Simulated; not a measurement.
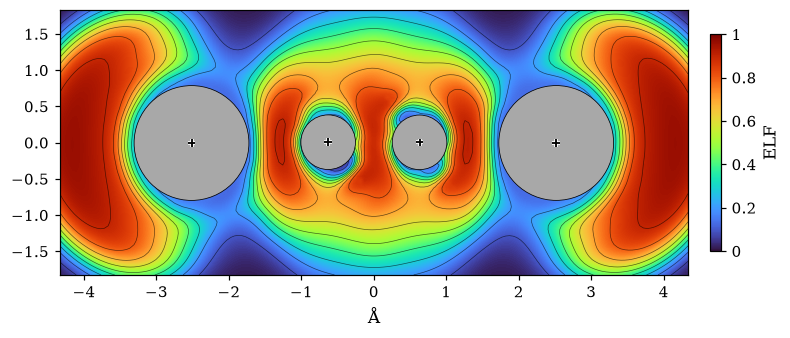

The electron localisation function on a plane through atoms (crosses mark nuclei in the plane; grey discs cover the cores).

All numbers below come from an electronic-structure code, UKS PBE0-D4/def2-TZVP.

Candidates:
A. C2Ge2 (charge +1, doublet)
B. F3Ga (triplet)

Question: Which system is this?

Answer: Candidate A: C2Ge2 on a plane that holds the molecular axis, which holds Ge and C. C–C (1.26 Å): the ELF peaks at about 0.90 between the atoms; a multiple bond. C–Ge (1.89 Å): the ELF peaks at about 0.90 in the valence shell of C, 0.7 Å from its nucleus, and is about 0.55 at the midpoint.

Cost: of two timed runs behind this (PBE0-D4/def2-TZVP single point; inputs of 4 atoms), the shorter took 2 s of wall time and the longer 59 s, on 4 threads of Arm Neoverse V1. The hosts were shared, and the program was a development build.
